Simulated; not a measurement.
# 128-atom supercell of diamond C with displaced atoms, part 2 of 2

PAW.

### Step 3. r²SCAN single point

in.yaml reads:

```yaml
crystal:
  lattice:
    - [0.000000, 7.107606, 7.107606]
    - [7.107606, 0.000000, 7.107606]
    - [7.107606, 7.107606, 0.000000]
  atoms:
    - { symbol: C, position: [0.987665, 0.007096, 0.025660] }
    - { symbol: C, position: [0.512661, 0.013796, 0.995692] }
    - { symbol: C, position: [0.996110, 0.523294, 0.975628] }
    - { symbol: C, position: [0.998124, 0.005337, 0.507284] }
    - { symbol: C, position: [0.257651, 0.250028, 0.254349] }
    - { symbol: C, position: [0.514793, 0.481874, 0.017694] }
    - { symbol: C, position: [0.512372, 0.969539, 0.512067] }
    - { symbol: C, position: [0.767931, 0.257770, 0.234068] }
    - { symbol: C, position: [0.973664, 0.527863, 0.505213] }
    - { symbol: C, position: [0.272067, 0.727236, 0.231645] }
    - { symbol: C, position: [0.246864, 0.250259, 0.763901] }
    - { symbol: C, position: [0.487084, 0.497043, 0.515337] }
    - { symbol: C, position: [0.780228, 0.723903, 0.259029] }
    - { symbol: C, position: [0.756143, 0.242817, 0.751245] }
    - { symbol: C, position: [0.241099, 0.770383, 0.755163] }
    - { symbol: C, position: [0.789628, 0.714430, 0.741817] }
    - { symbol: C, position: [0.081408, 0.082475, 0.024037] }
    - { symbol: C, position: [0.572130, 0.058027, 0.056060] }
    - { symbol: C, position: [0.067776, 0.548183, 0.061409] }
    - { symbol: C, position: [0.057757, 0.070482, 0.584764] }
    - { symbol: C, position: [0.317690, 0.318698, 0.308591] }
    - { symbol: C, position: [0.570959, 0.557645, 0.071524] }
    - { symbol: C, position: [0.589032, 0.055210, 0.538153] }
    - { symbol: C, position: [0.822488, 0.329312, 0.287360] }
    - { symbol: C, position: [0.054689, 0.549903, 0.593479] }
    - { symbol: C, position: [0.313841, 0.806040, 0.298595] }
    - { symbol: C, position: [0.285124, 0.353983, 0.821971] }
    - { symbol: C, position: [0.568317, 0.569788, 0.550167] }
    - { symbol: C, position: [0.816564, 0.831809, 0.307682] }
    - { symbol: C, position: [0.825969, 0.330249, 0.806854] }
    - { symbol: C, position: [0.327599, 0.801820, 0.810301] }
    - { symbol: C, position: [0.835086, 0.807190, 0.792146] }
    - { symbol: C, position: [0.988286, 0.006141, 0.255961] }
    - { symbol: C, position: [0.242324, 0.267221, 0.995268] }
    - { symbol: C, position: [0.480471, 0.007946, 0.266634] }
    - { symbol: C, position: [0.755685, 0.250146, 0.995841] }
    - { symbol: C, position: [0.022205, 0.506292, 0.240843] }
    - { symbol: C, position: [0.277163, 0.752994, 0.985979] }
    - { symbol: C, position: [0.013970, 0.988661, 0.755810] }
    - { symbol: C, position: [0.242493, 0.266785, 0.516682] }
    - { symbol: C, position: [0.517912, 0.503839, 0.222774] }
    - { symbol: C, position: [0.767894, 0.748413, 0.981067] }
    - { symbol: C, position: [0.521268, 0.983470, 0.748451] }
    - { symbol: C, position: [0.759249, 0.232970, 0.520193] }
    - { symbol: C, position: [0.024494, 0.505156, 0.724809] }
    - { symbol: C, position: [0.260015, 0.737142, 0.502895] }
    - { symbol: C, position: [0.493630, 0.511503, 0.750955] }
    - { symbol: C, position: [0.763650, 0.741817, 0.471754] }
    - { symbol: C, position: [0.056403, 0.067973, 0.313639] }
    - { symbol: C, position: [0.287806, 0.341853, 0.063765] }
    - { symbol: C, position: [0.556047, 0.066799, 0.320812] }
    - { symbol: C, position: [0.796733, 0.314031, 0.073640] }
    - { symbol: C, position: [0.056409, 0.559436, 0.308320] }
    - { symbol: C, position: [0.343218, 0.788676, 0.054303] }
    - { symbol: C, position: [0.061012, 0.079846, 0.805244] }
    - { symbol: C, position: [0.328498, 0.289624, 0.546414] }
    - { symbol: C, position: [0.558828, 0.557363, 0.309560] }
    - { symbol: C, position: [0.812047, 0.820054, 0.048975] }
    - { symbol: C, position: [0.589918, 0.042001, 0.808219] }
    - { symbol: C, position: [0.822572, 0.299937, 0.569023] }
    - { symbol: C, position: [0.040584, 0.576203, 0.807040] }
    - { symbol: C, position: [0.315177, 0.827981, 0.564332] }
    - { symbol: C, position: [0.561437, 0.559386, 0.826891] }
    - { symbol: C, position: [0.796812, 0.811175, 0.612932] }
    - { symbol: C, position: [0.006760, 0.239338, 0.007960] }
    - { symbol: C, position: [0.263313, 0.000021, 0.245348] }
    - { symbol: C, position: [0.510118, 0.216934, 0.032230] }
    - { symbol: C, position: [0.740909, 0.971900, 0.270365] }
    - { symbol: C, position: [0.987341, 0.777292, 0.967697] }
    - { symbol: C, position: [0.993232, 0.278623, 0.466172] }
    - { symbol: C, position: [0.274739, 0.501978, 0.223921] }
    - { symbol: C, position: [0.509296, 0.746605, 0.995347] }
    - { symbol: C, position: [0.254699, 0.022915, 0.728098] }
    - { symbol: C, position: [0.479081, 0.241732, 0.516494] }
    - { symbol: C, position: [0.756207, 0.493251, 0.263025] }
    - { symbol: C, position: [0.743317, 0.031344, 0.764221] }
    - { symbol: C, position: [0.995127, 0.738756, 0.518821] }
    - { symbol: C, position: [0.242568, 0.502671, 0.745529] }
    - { symbol: C, position: [0.469370, 0.765657, 0.490278] }
    - { symbol: C, position: [0.731091, 0.514049, 0.744082] }
    - { symbol: C, position: [0.051799, 0.281856, 0.081565] }
    - { symbol: C, position: [0.314115, 0.043641, 0.309179] }
    - { symbol: C, position: [0.582327, 0.296697, 0.060691] }
    - { symbol: C, position: [0.807863, 0.044168, 0.333043] }
    - { symbol: C, position: [0.062625, 0.806053, 0.069719] }
    - { symbol: C, position: [0.060996, 0.336916, 0.575844] }
    - { symbol: C, position: [0.316832, 0.578582, 0.298482] }
    - { symbol: C, position: [0.554615, 0.828452, 0.044328] }
    - { symbol: C, position: [0.306736, 0.069009, 0.825228] }
    - { symbol: C, position: [0.530890, 0.326439, 0.577385] }
    - { symbol: C, position: [0.829502, 0.544289, 0.323516] }
    - { symbol: C, position: [0.815348, 0.043785, 0.826749] }
    - { symbol: C, position: [0.072586, 0.819622, 0.548868] }
    - { symbol: C, position: [0.321432, 0.539472, 0.835431] }
    - { symbol: C, position: [0.545893, 0.834656, 0.575346] }
    - { symbol: C, position: [0.802593, 0.562331, 0.821408] }
    - { symbol: C, position: [0.242917, 0.007509, 0.012673] }
    - { symbol: C, position: [0.757479, 0.029162, 0.967722] }
    - { symbol: C, position: [0.004526, 0.267807, 0.247635] }
    - { symbol: C, position: [0.272631, 0.477758, 0.007330] }
    - { symbol: C, position: [0.251734, 0.027860, 0.479558] }
    - { symbol: C, position: [0.500494, 0.224086, 0.256721] }
    - { symbol: C, position: [0.751411, 0.512063, 0.978267] }
    - { symbol: C, position: [0.746396, 0.024773, 0.482249] }
    - { symbol: C, position: [0.988473, 0.791019, 0.239400] }
    - { symbol: C, position: [0.998643, 0.260992, 0.745042] }
    - { symbol: C, position: [0.245725, 0.493859, 0.522447] }
    - { symbol: C, position: [0.520953, 0.722643, 0.239265] }
    - { symbol: C, position: [0.511473, 0.254752, 0.758047] }
    - { symbol: C, position: [0.743785, 0.504837, 0.500190] }
    - { symbol: C, position: [0.983228, 0.766077, 0.737788] }
    - { symbol: C, position: [0.494900, 0.750431, 0.763379] }
    - { symbol: C, position: [0.336034, 0.049711, 0.067136] }
    - { symbol: C, position: [0.796283, 0.065099, 0.059665] }
    - { symbol: C, position: [0.061212, 0.288835, 0.324362] }
    - { symbol: C, position: [0.310857, 0.559812, 0.053839] }
    - { symbol: C, position: [0.295276, 0.076026, 0.550059] }
    - { symbol: C, position: [0.542894, 0.320802, 0.324775] }
    - { symbol: C, position: [0.837393, 0.553190, 0.061607] }
    - { symbol: C, position: [0.825085, 0.048492, 0.564053] }
    - { symbol: C, position: [0.053410, 0.784975, 0.342063] }
    - { symbol: C, position: [0.063814, 0.321627, 0.807570] }
    - { symbol: C, position: [0.306547, 0.542948, 0.581984] }
    - { symbol: C, position: [0.572245, 0.823477, 0.283031] }
    - { symbol: C, position: [0.564983, 0.311522, 0.802363] }
    - { symbol: C, position: [0.817012, 0.588529, 0.544971] }
    - { symbol: C, position: [0.081912, 0.824922, 0.813214] }
    - { symbol: C, position: [0.561795, 0.798858, 0.809886] }
  symmetry: { detect: false }
kpoints:
  mp_grid: { grid: [1, 1, 1], shift: [0.25, 0.25, 0.25] }
hamiltonian:
  xc: r2scan
scf:
  occupations: { method: fermi_dirac, width: 0.01 }
output:
  forces: true
  eigenvalues: true
  populations: true
  eigenstates: { kpoints: [[0.25, 0.25, 0.25]], e_range: [-6.0, 6.0], localisation: true }
```

Launch:

```sh
$ dft run in.yaml --threads 2 --pin off --max-ram 20900MiB --runs-dir r --events-out ev --progress --plain --backend cuda --devices 0, --max-vram 18GiB
```

The log of the run:

```text
Pseudopotentials: kind: paw
Functional definition: r2SCAN
  parameter k0 = 0.174
  parameter k1 = 0.065
  parameter a1 = 4.9479
  exchange = r2scan_x(k0 = k0, k1 = k1, a1 = a1)
  correlation = r2scan_c
Crystal: 128 atoms, lattice volume = 718.125 Å³
Basis set: ecut = 500 eV, 18149 PW (Γ), exchange–correlation on 300×300×300 points (64 copies of the dense FFT grid, shifted against one another)
Bands: 384, of which v1, the nominal top of the filled ones, is band 256 counted from 1 (255 counted from 0)
Symmetry: 1 space group operations
k-points: 1
Non-local potential: C, projectors of the file, l = 0: 2, l = 1: 2, l = 2: 1
PAW form: soft (Blöchl's): semilocal exchange-correlation on the pseudo side does not see the compensation charge
PAW frozen core: C, regenerated for the run's functional (the file was generated under x = pbe(κ = 0.804, μ = 0.2195149727645171), c = pbe(β = 0.06672455060314922))
PAW one-centre angular grid: C, 302 points (default); XC on 239 of its mesh's 2573 points in the sphere
Initial density: superposition of atomic densities (neutral atoms: chi_scale 0, normalization atom), corrected by the library's trained network
Initial wavefunctions: pseudopotential atomic-orbital guess
Functional: x = r2scan, c = r2scan; τ floored in thin density (d = 2e-4 eV/Å³)
SCF iter   1: F=—  HF=-32050.734594 eV  |F-HF|=—  |Δ(HF+E_count)|=         —  Δρ=1.47e-2  dr2=1.35e0  dr2_τ=3.09e1  ethr=1.77e-3  ⟨swp⟩=6.0  Hψ=1592  notcnv=0  defer=116
preconditioner: auto → Resta (q_TF=auto, 2.579 Å⁻¹)  ε∞=4.4  [insulator: Δε(μ)=0.849 eV  Ē_g=17.032 eV  σ=0.010 eV  W_gap=1.00  n_scr=180 (ndim 8)  ℏωp=31.4 eV  f_vac=0.000  D(μ)=0.00/eV (n_scr^D=0)  ε∞_Penn≈4.4]
SCF iter   2: F=—  HF=-32053.640073 eV  |F-HF|=—  |Δ(HF+E_count)|=    2.91e0  Δρ=8.52e-3  dr2=2.60e-1  dr2_τ=1.78e-2  ethr=2.64e-4  ⟨swp⟩=2.0  Hψ=704  notcnv=0  defer=122
SCF iter   3: F=—  HF=-32053.617341 eV  |F-HF|=—  |Δ(HF+E_count)|=   2.27e-2  Δρ=1.92e-3  dr2=1.55e-2  dr2_τ=3.25e-3  ethr=5.08e-5  ⟨swp⟩=3.0  Hψ=524  notcnv=0  defer=122
SCF iter   4: F=—  HF=-32053.616338 eV  |F-HF|=—  |Δ(HF+E_count)|=   1.00e-3  Δρ=4.61e-4  dr2=1.59e-3  dr2_τ=3.00e-4  ethr=3.03e-6  ⟨swp⟩=2.0  Hψ=426  notcnv=0  defer=122
SCF iter   5: F=—  HF=-32053.618479 eV  |F-HF|=—  |Δ(HF+E_count)|=   2.14e-3  Δρ=1.63e-4  dr2=1.89e-4  dr2_τ=2.31e-5  ethr=3.11e-7  ⟨swp⟩=2.0  Hψ=436  notcnv=0  defer=122
SCF iter   6: F=—  HF=-32053.618509 eV  |F-HF|=—  |Δ(HF+E_count)|=   2.99e-5  Δρ=6.20e-5  dr2=3.55e-5  dr2_τ=4.41e-6  ethr=3.69e-8  ⟨swp⟩=4.0  Hψ=671  notcnv=0  defer=122
SCF iter   7: F=—  HF=-32053.616963 eV  |F-HF|=—  |Δ(HF+E_count)|=   1.55e-3  Δρ=1.68e-5  dr2=1.89e-6  dr2_τ=3.31e-7  ethr=6.93e-9  ⟨swp⟩=3.0  Hψ=592  notcnv=0  defer=122
SCF iter   8: F=—  HF=-32053.616963 eV  |F-HF|=—  |Δ(HF+E_count)|=   3.14e-7  Δρ=4.93e-6  dr2=1.23e-7  dr2_τ=2.21e-8  ethr=3.70e-10  ⟨swp⟩=2.0  Hψ=431  notcnv=0  defer=122
SCF iter   9: F=-32053.616963 eV  HF=-32053.616963 eV  |F-HF|=3.10e-9  |Δ(HF+E_count)|=   5.52e-8  Δρ=1.37e-6  dr2=1.20e-8  dr2_τ=1.88e-9  ethr=1.95e-11  ⟨swp⟩=13.0  Hψ=2041  notcnv=0
SCF 1 converged in 9 iterations: F = -32053.616963 eV  dr2 = 1.20e-8
NSCF: frozen V_eff on 1 k-points
SCF converged after 9 iterations
Free energy (F): -32053.616963 eV
Harris-Foulkes:  -32053.616963 eV  (|F-HF|=3.10e-9)
Internal energy: -32053.616963 eV  (E = F + TS)
E sigma→0 (E₀):  -32053.616963 eV
Fermi energy:    15.172992 eV
--- Per-component energies (eV) ---
  E_band       = 1915.246107
  E_kinetic    = 12037.848193
  E_local      = -8744.606889  (includes V_loc(G=0)·N_el)
  E_nonlocal   = 3487.326617
  E_hartree    = 2044.737620
  E_xc         = -6169.787029
  E_vxc        = -8535.454444  (∫ρ·V_xc dr)
  E_paw        = -12921.780341  (= ΣΔE_a)
  E_vpaw       = -875.563196  (= ΣTr[D̂ρ^β])
  E_aug_tail   = 0.000618  (compensation charges beyond the density's cutoff)
  E_vtau       = 456.217909  (kinetic-family band-sum trace: ∫τ·v_τ [+ j·A + Jᵃ·Aᵃ] dr)
  E_ewald      = -21784.184713
  E_core_change = -3.171038  (= ΣΔE_core)
  E_smearing   = -0.000000  (= −TS)
  E_closure    = -0.000000  (closes the sum)
  Σ components = -32053.616963   (vs F -32053.616963, Δ=0.00e0)
--- Forces (eV/Å), atoms counted from 1 ---
  atom   1  C     -8.23191691    -4.01148765     2.25904009
  atom   2  C     -6.67319088    -2.82245640    -7.44241952
[... 4 atoms left out ...]
  atom   7  C     15.23214836   -18.61750767    20.50209270
[... 17 atoms left out ...]
  atom  25  C    -19.06260203   -25.29225289    21.58954620
[... 19 atoms left out ...]
  atom  45  C     20.94878363    21.67851993   -24.21556978
[... 4 atoms left out ...]
  atom  50  C    -15.10291915    17.71291067   -19.97430562
[... 13 atoms left out ...]
  atom  64  C    -14.87997696   -15.28883276    14.89826724
[... 3 atoms left out ...]
  atom  68  C     14.37214197   -17.43796649    13.21667596
[... 26 atoms left out ...]
  atom  95  C    -19.37272303    15.07348768   -17.02164384
[... 4 atoms left out ...]
  atom 100  C     11.85592825   -15.37192895    13.74722454
[... 28 atoms left out ...]
  max |Σ_I F_I| component: 5.52e-5 eV/Å
--- Band table (eV) ---
  k-point 0: bands = [... 244 lower levels ..., "12.6248", "12.6353", "12.8716", "12.9388", "13.0088", "13.2115", "13.3897", "13.6463", "13.7599", "14.2164", "14.4023", "14.7398", "15.6062", "15.8260", "16.0680", "16.1285", "16.2682", "16.3606", "16.5473", "16.7186", "16.7670", "16.8700", "17.0971", "17.1824", ... 116 higher levels ...]
--- Löwdin populations: 128 sites ---
  site symbol       q [e]
     0      C      3.9806
     1      C      3.9560
[... 126 atoms left out ...]
  spilling = 0.005324 (of n_electrons = 512.000000)
```

Run time: 12 s. Hardware: 1 × NVIDIA H100 80GB HBM3 with 2 threads of AMD EPYC 7R13, shared host; peak host memory 2.6 GiB.

Top filled level 14.740 eV, lowest empty level 15.606 eV: 0.87 eV apart at the single k point (¼, ¼, ¼).

Frontier states and how far they spread:

| level (eV) | spin | filling | atoms sharing it | main element | its share | largest atom |
| --- | --- | --- | --- | --- | --- | --- |
| -0.52 | both | 2.00 | 35.5 | C | 1.00 | C48 (0.10) |
| -0.34 | both | 2.00 | 79.5 | C | 1.00 | – |
| 0.00 | both | 2.00 | 69.7 | C | 1.00 | – |
| 0.87 | both | 0.00 | 40.6 | C | 1.00 | – |
| 1.09 | both | 0.00 | 78.6 | C | 1.00 | – |
| 1.33 | both | 0.00 | 61.0 | C | 1.00 | – |
| 1.39 | both | 0.00 | 80.7 | C | 1.00 | – |

Forces on the displaced atoms, rms: C 12.98 eV/Å; the largest is 38.67 eV/Å.

Against PBE, the force components have a slope of 1.015 and differ by 0.169 eV/Å rms.

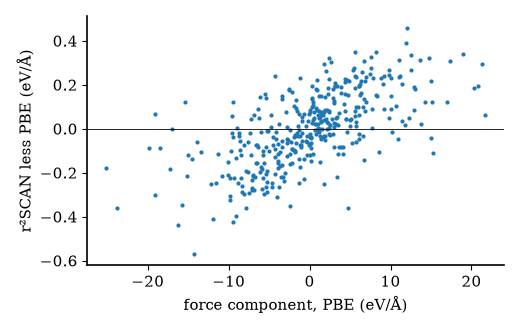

Change of each force component from PBE to r²SCAN.

### Step 4. Outcome

What follows sums up all 2 parts.

```
 level         time  top filled to lowest empty (eV)  force change (eV/Å rms)
   PBE  8.4 s (GPU)                             0.80                        0
r²SCAN   12 s (GPU)                             0.87                    0.169
```

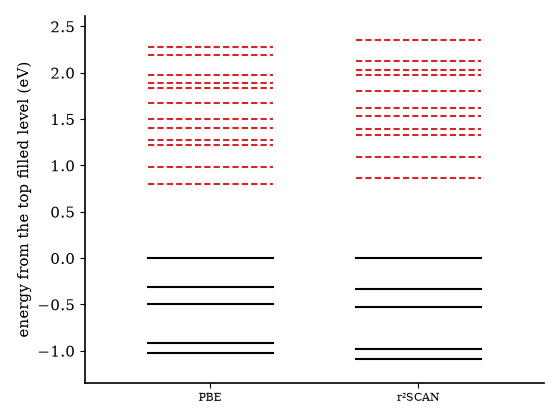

Levels near the gap by PBE, r²SCAN: filled black, empty red and dashed.

**Reading.** r²SCAN forces are 1 % stiffer than those of PBE by the slope, and differ by 0.17 eV/Å rms. With one k point the spacing samples only the states that fold onto it, so it can exceed the gap over the zone.
